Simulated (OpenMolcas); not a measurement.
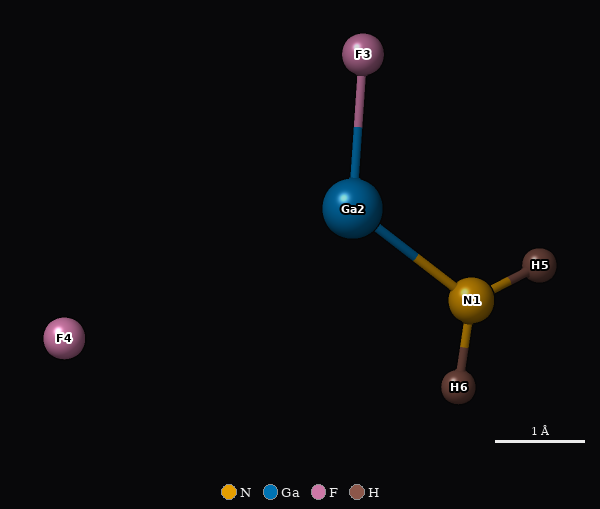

Figure 1. The structure as given in the input (ball-and-stick view, seen at a tilt; atoms are numbered from 1 in the order of the input). Sticks mark near contacts.

Single-point calculation, with input and output: GaNH$_{2}$F$_{2}$ (part 1 of 2)

GaNH$_{2}$F$_{2}$, computed with CCSD(T)/cc-pVDZ, RHF (OpenMolcas 26.06).

A bond length was changed on purpose from its optimised value. The run did not end well.

The input
```
&GATEWAY
BasLib=$CurrDir
Coord
6
angstrom
N        0.589879       2.586542       0.793757
Ga       1.171579       0.907542       1.008457
F        2.572379       0.521242       1.964157
F       -0.455300      -2.067700      -0.763400
H        0.912479       3.327642       1.392157
H       -0.312121       2.774942       0.391057
Basis=cc-pVDZ
Group=NoSym
&SEWARD
&SCF
Thresholds=1e-10 1e-07 1e-07 1e-05
PrOrbitals=1 1
&RASSCF
FileOrb=$Project.ScfOrb
Spin=1
Nactel=0 0 0
Inactive=29
Ras2=0
OutOrbitals=Canonical
OrbListing=Nothing
&MOTRA
JobIph
Frozen=12
&CCSDT
CCT
Triples=2
Iterations=80
Accuracy=1e-08
Extrapolation=5 4
```

Command:
```bash
export MOLCAS_MEM=1860
pymolcas calc.input > calc.log
```

What the program printed
```
--- Start Module: gateway ---

                                              &GATEWAY

                       available to each process: 1.9 GB of memory, 1 thread

 Basis Set     1 Label: N.CC-PVDZ
 Basis set is read from library:.
 basistype.tbl is not found

 Basis Set     2 Label: GA.CC-PVDZ
 Basis set is read from library:.
 basistype.tbl is not found

 Basis Set     3 Label: F.CC-PVDZ
 Basis set is read from library:.
 basistype.tbl is not found

 Basis Set     4 Label: H.CC-PVDZ
 Basis set is read from library:.
 basistype.tbl is not found

++    Symmetry information:
      ---------------------

                    Character Table for C1

                             E
                    a        1  x, y, xy, Rz, z, xz, Ry, yz, Rx, I
--

++    Basis set information:
      ----------------------

      Basis set label: N.CC-PVDZ.........

      Electronic valence basis set:
      ------------------
      Associated Effective Charge   7.000000 au
      Associated Actual Charge      7.000000 au
      Nuclear Model: Point charge

      Shell  nPrim  nBasis  Cartesian Spherical Contaminant
         s       9       3        X
         p       4       2        X
         d       1       1                 X

      Basis set label: GA.CC-PVDZ.........

      Electronic valence basis set:
      ------------------
      Associated Effective Charge  31.000000 au
      Associated Actual Charge     31.000000 au
      Nuclear Model: Point charge

      Shell  nPrim  nBasis  Cartesian Spherical Contaminant
         s      14       5        X
         p      11       4        X
         d       6       2                 X

      Basis set label: F.CC-PVDZ.........

      Electronic valence basis set:
      ------------------
      Associated Effective Charge   9.000000 au
      Associated Actual Charge      9.000000 au
      Nuclear Model: Point charge

      Shell  nPrim  nBasis  Cartesian Spherical Contaminant
         s       9       3        X
         p       4       2        X
         d       1       1                 X

      Basis set label: H.CC-PVDZ.........

      Electronic valence basis set:
      ------------------
      Associated Effective Charge   1.000000 au
      Associated Actual Charge      1.000000 au
      Nuclear Model: Point charge

      Shell  nPrim  nBasis  Cartesian Spherical Contaminant
         s       4       2        X
         p       1       1        X
--

++    Molecular structure info:
      -------------------------

                    ************************************************
                    **** Cartesian Coordinates / bohr, angstrom ****
                    ************************************************

     Center  Label                x              y              z                     x              y              z
        1      N1               1.114710       4.887856       1.499983              0.589879       2.586542       0.793757
        2      GA2              2.213963       1.715006       1.905708              1.171579       0.907542       1.008457
        3      F3               4.861092       0.985005       3.711719              2.572379       0.521242       1.964157
        4      F4              -0.860392      -3.907387      -1.442617             -0.455300      -2.067700      -0.763400
        5      H5               1.724335       6.288332       2.630795              0.912479       3.327642       1.392157
        6      H6              -0.589823       5.243880       0.738991             -0.312121       2.774942       0.391057

                    ***************************************
                    *    InterNuclear Distances / bohr    *
                    ***************************************

               1 N1            2 GA2           3 F3            4 F4            5 H5            6 H6
    1 N1       0.000000
    2 GA2      3.382299        0.000000
    3 F3       5.844604        3.286619        0.000000
    4 F4       9.482416        7.230093        9.123489        0.000000
    5 H5       1.900451        4.656265        6.255631       11.279459        0.000000
    6 H6       1.900341        4.655685        7.529117        9.411605        3.166249        0.000000

                    *******************************************
                    *    InterNuclear Distances / angstrom    *
                    *******************************************

               1 N1            2 GA2           3 F3            4 F4            5 H5            6 H6
    1 N1       0.000000
    2 GA2      1.789836        0.000000
    3 F3       3.092831        1.739204        0.000000
    4 F4       5.017879        3.826000        4.827942        0.000000
    5 H5       1.005675        2.463989        3.310337        5.968832        0.000000
    6 H6       1.005617        2.463682        3.984237        4.980407        1.675507        0.000000

                    **************************************
                    *    Valence Bond Angles / degree    *
                    **************************************
                          Atom centers                 Phi
                      5 H5       1 N1       6 H6       112.83
--

            Nuclear Potential Energy            239.32432714 au

--- Stop Module: gateway /rc=_RC_ALL_IS_WELL_ ---

--- Start Module: seward ---

                                              &SEWARD

                       available to each process: 1.9 GB of memory, 1 thread

               SEWARD will generate:
                  Multipole Moment integrals up to order  2
                  Kinetic Energy integrals
                  Nuclear Attraction integrals (point charge)
                  One-Electron Hamiltonian integrals
                  Velocity integrals
                  Orbital angular momentum around (  1.9957   1.1612   1.6175 )
                  Velocity quadrupole around (  1.9957   1.1612   1.6175 )
                  Two-Electron Repulsion integrals

                   Integrals are discarded if absolute value <: 1.00E-14
                   Integral cutoff threshold is set to       <: 1.00E-16

            Nuclear Potential Energy            239.32432714 au

      Basis set specifications :
      Symmetry species         a
      Basis functions           79

--- Stop Module: seward /rc=_RC_ALL_IS_WELL_ ---
--- Module seward spent 2 seconds ---

--- Start Module: scf ---

                                                &SCF

                       available to each process: 1.9 GB of memory, 1 thread

++    Input section:
      --------------

      Header of the integral files:

      Cartesian coordinates in angstrom:
      -----------------------------------------------------
      No.  Label        X            Y            Z
      -----------------------------------------------------
       1   N1         0.58987900   2.58654200   0.79375700
       2   GA2        1.17157900   0.90754200   1.00845700
       3   F3         2.57237900   0.52124200   1.96415700
       4   F4        -0.45530000  -2.06770000  -0.76340000
       5   H5         0.91247900   3.32764200   1.39215700
       6   H6        -0.31212100   2.77494200   0.39105700
      -----------------------------------------------------
      Nuclear repulsion energy =  239.32432714
--

++    Orbital specifications:
      -----------------------

      Symmetry species               1
                                     a
      Frozen orbitals                0
      Occupied orbitals             29
      Secondary orbitals            50
      Deleted orbitals               0
      Total number of orbitals      79
      Number of basis functions     79
--

      Molecular charge                           0.000

++    Optimization specifications:
      ----------------------------

      SCF Algorithm: Conventional
      Minimized density differences are used
      Number of density matrices in core                 5
      Maximum number of NDDO SCF iterations            400
      Maximum number of HF SCF iterations              400
      Threshold for SCF energy change             1.00E-10
      Threshold for density matrix                1.00E-07
      Threshold for Fock matrix                   1.00E-07
      Threshold for linear dependence             1.00E-09
      Threshold at which DIIS is turned on        1.50E-01
      Maximum depth in the DIIS procedure                5
      Maximum depth in the BFGS Hessian update          30
      Threshold at which QNR/C2DIIS is turned on  7.50E-02
      Threshold for Norm(delta) (QNR/C2DIIS)      1.00E-05
      All orbitals punched on: SCFORB
--

      Input vectors read from INPORB
      Orbital file label: *Guess orbitals

++ Convergence information
                                   SCF        iterations: Energy and convergence statistics

Iter     Tot. SCF        One-elec.       Two-elec.     Energy      Max Dij or  Max Fij      DNorm      TNorm      AccCon     Time
         Energy          Energy          Energy        Change      Delta Norm                                                in Sec.

 The total and one-electron energies are shifted by a value of      2000. a.u.

   1  -177.096526358 -1510.285738089  1093.864884593   0.00E+00    2.06E-01*   7.79E-01*    1.07E+01   2.84E+02   None         0.
   2  -176.393530955 -1520.823485488  1105.105627396   7.03E-01*   1.47E-01*   1.21E-01*    7.33E+00   2.86E+02   EDIIS        0.
   3  -177.497126211 -1510.777663760  1093.956210411  -1.10E+00*   1.42E-01*   6.10E-02*    3.02E+00   2.84E+02   c2DIIS       0.
   4  -177.534538925 -1512.112650121  1095.253784059  -3.74E-02*   1.18E-01*   2.65E-02*    9.45E-01   2.84E+02   c2DIIS       0.
   5  -177.546768836 -1511.890972289  1095.019876316  -1.22E-02*   1.76E-01*   2.47E-02*    2.93E-01   2.84E+02   c2DIIS       0.
   6  -177.556223702 -1512.504894651  1095.624343812  -9.45E-03*   1.52E-01*   1.01E-02*    2.85E-01   2.84E+02   c2DIIS       0.
   7  -177.557310408 -1512.717449731  1095.835812185  -1.09E-03*   1.06E-01*   4.61E-03*    5.54E-02   2.84E+02   c2DIIS       0.
   8  -177.557615792 -1512.595026972  1095.713084042  -3.05E-04*   4.82E-02*   2.60E-02*    2.64E-02   2.84E+02   c2DIIS       0.
   9  -177.558403302 -1512.917220177  1096.034489738  -7.88E-04*   1.97E-02*   4.34E-03*    9.02E-02   2.84E+02   QNRc2DIIS    0.
  10  -177.558516156 -1512.823441896  1095.940598602  -1.13E-04*   3.91E-03*   6.04E-03*    1.40E-02   2.84E+02   QNRc2DIIS    0.
  11  -177.558594380 -1512.789920028  1095.906998510  -7.82E-05*   1.63E-03*   9.67E-04*    1.19E-02   2.84E+02   QNRc2DIIS    0.
  12  -177.558599110 -1512.800331142  1095.917404894  -4.73E-06*   1.07E-03*   3.92E-04*    5.81E-03   2.84E+02   QNRc2DIIS    0.
  13  -177.558599855 -1512.799120655  1095.916193662  -7.45E-07*   3.31E-04*   1.06E-04*    3.23E-03   2.84E+02   QNRc2DIIS    0.
  14  -177.558600005 -1512.797262374  1095.914335231  -1.50E-07*   3.49E-04*   5.34E-05*    1.07E-03   2.84E+02   QNRc2DIIS    0.
  15  -177.558600082 -1512.797784815  1095.914857595  -7.72E-08*   7.93E-04*   3.94E-05*    7.33E-04   2.84E+02   QNRc2DIIS    0.
  16  -177.558600165 -1512.798242422  1095.915315119  -8.32E-08*   1.46E-04*   2.02E-05*    6.75E-04   2.84E+02   QNRc2DIIS    0.
  17  -177.558600173 -1512.798089584  1095.915162273  -8.02E-09*   5.32E-05*   8.85E-06*    2.62E-04   2.84E+02   QNRc2DIIS    0.
  18  -177.558600176 -1512.798241620  1095.915314307  -2.26E-09*   1.28E-05*   3.58E-06*    1.67E-04   2.84E+02   QNRc2DIIS    0.
  19  -177.558600176 -1512.798114064  1095.915186750  -1.89E-10*   3.69E-06    6.86E-07*    6.49E-05   2.84E+02   QNRc2DIIS    0.
  20  -177.558600176 -1512.798144156  1095.915216843  -1.18E-11    1.74E-06    2.96E-07*    1.39E-04   2.84E+02   QNRc2DIIS    0.
  21  -177.558600176 -1512.798134814  1095.915207501  -3.64E-12    5.96E-07    7.92E-08     2.03E-03   2.84E+02   QNRc2DIIS    0.

       Convergence after  21 Iterations
--

 *****************************************************************************************************************************
 *                                             SCF/KS-DFT Program, Final results                                             *
 *                                                       Final Results                                                       *
 *****************************************************************************************************************************

::    Total SCF energy                              -2177.5586001758
      One-electron energy                           -3512.7981348142
      Two-electron energy                            1095.9152075007
      Nuclear repulsion energy                        239.3243271376
      Kinetic energy (interpolated)                  2176.4594811863
      Virial theorem                                    1.0005050032
      Total spin, S(S+1)                                0.0000000000
      Total spin, S                                     0.0000000000
      Max non-diagonal density matrix element           0.0000009031
      Max non-diagonal Fock matrix element              0.0000001028

      All orbitals with orbital energies smaller than  E(LUMO)+0.5 are printed

++    Molecular orbitals:
      -------------------

      Title: SCF orbitals

      Molecular orbitals for symmetry species 1: a

          Orbital            1         2         3         4         5         6         7         8         9        10
          Energy         -379.0522  -48.3938  -42.7245  -42.7234  -42.7207  -26.3364  -26.0519  -15.6502   -6.5978   -4.6918
          Occ. No.          2.0000    2.0000    2.0000    2.0000    2.0000    2.0000    2.0000    2.0000    2.0000    2.0000

          Orbital           11        12        13        14        15        16        17        18        19        20
          Energy           -4.6905   -4.6871   -1.6121   -1.4005   -1.3947   -1.3939   -1.3912   -1.3813   -1.2819   -1.2031
          Occ. No.          2.0000    2.0000    2.0000    2.0000    2.0000    2.0000    2.0000    2.0000    2.0000    2.0000

          Orbital           21        22        23        24        25        26        27        28        29        30
          Energy           -0.7468   -0.7320   -0.6820   -0.6809   -0.6480   -0.5035   -0.3953   -0.3952   -0.3210   -0.1029
          Occ. No.          2.0000    2.0000    2.0000    2.0000    2.0000    2.0000    2.0000    2.0000    2.0000    0.0000

          Orbital           31        32        33        34        35        36        37        38        39
          Energy            0.0184    0.0945    0.1087    0.1954    0.2037    0.2753    0.2866    0.3750    0.3893
          Occ. No.          0.0000    0.0000    0.0000    0.0000    0.0000    0.0000    0.0000    0.0000    0.0000

--

++    Molecular charges:
      ------------------

      Mulliken charges per centre and basis function type
      ---------------------------------------------------

                N1      GA2     F3      F4      H5      H6
      1s       3.4074  6.7460  3.9460  3.9963  0.7712  0.7677
      2px      1.3187  4.2673  1.7692  1.9373  0.0149  0.0320
      2pz      1.5210  4.2130  1.8384  1.9264  0.0219  0.0181
      2py      1.1732  4.3554  1.9120  1.7955  0.0241  0.0106
      3d2+     0.0046  2.0468  0.0006  0.0000  0.0000  0.0000
      3d1+     0.0009  2.0172  0.0010  0.0000  0.0000  0.0000
      3d0      0.0012  2.0295  0.0004  0.0000  0.0000  0.0000
      3d1-     0.0033  2.0524  0.0002  0.0000  0.0000  0.0000
      3d2-     0.0014  2.0563  0.0005  0.0000  0.0000  0.0000
      Total    7.4318 29.7839  9.4684  9.6555  0.8321  0.8283

      N-E     -0.4318  1.2161 -0.4684 -0.6555  0.1679  0.1717

      Total electronic charge=   58.000000

      Total            charge=   -0.000000
--

++    Molecular properties:
      ---------------------

      Charge (e):
                      =   -0.0000
      Dipole Moment (debye):
      Origin of the operator (angstrom)=    1.0561    0.6145    0.8560
                   X=  2.0068E+00               Y=  1.0370E+01               Z=  4.1692E+00           Total=  1.1355E+01
      Quadrupole Moment (debye*angstrom):
      Origin of the operator (angstrom)=    1.0561    0.6145    0.8560
                  XX= -3.9176E+01              XY= -1.4119E+01              XZ= -1.0377E+01              YY= -4.7845E+01
                  YZ= -1.1973E+01              ZZ= -3.9403E+01
      In traceless form (debye*angstrom)
                  XX=  4.4485E+00              XY= -2.1179E+01              XZ= -1.5566E+01              YY= -8.5553E+00
                  YZ= -1.7960E+01              ZZ=  4.1068E+00
--

--- Stop Module: scf /rc=_RC_ALL_IS_WELL_ ---
--- Module scf spent 5 seconds ---

--- Start Module: rasscf ---

                                              &RASSCF

                       available to each process: 1.9 GB of memory, 1 thread

      Header of the ONEINT file:
      --------------------------

      OrdInt status: non-squared

      Cartesian coordinates in angstrom:
      -----------------------------------------------------
      No.  Label        X            Y            Z
      -----------------------------------------------------
       1   N1         0.58987900   2.58654200   0.79375700
       2   GA2        1.17157900   0.90754200   1.00845700
       3   F3         2.57237900   0.52124200   1.96415700
       4   F4        -0.45530000  -2.06770000  -0.76340000
       5   H5         0.91247900   3.32764200   1.39215700
       6   H6        -0.31212100   2.77494200   0.39105700
      -----------------------------------------------------
      Nuclear repulsion energy =  239.32432714

++    Wave function specifications:
      -----------------------------

      Number of closed shell electrons          58
      Number of electrons in active shells       0
      Max number of holes in RAS1 space          0
      Max nr of electrons in RAS3 space          0
      Number of inactive orbitals               29
      Number of active orbitals                  0
      Number of secondary orbitals              50
      Spin quantum number                      0.0
      State symmetry                             1
--
```

Time and hardware: the OpenMolcas run behind this (6 atoms in its input) lasted 4 min of wall time on one thread of Intel Xeon Platinum 8259CL (Skylake/Cascade Lake). The host was shared, so the time is rough.
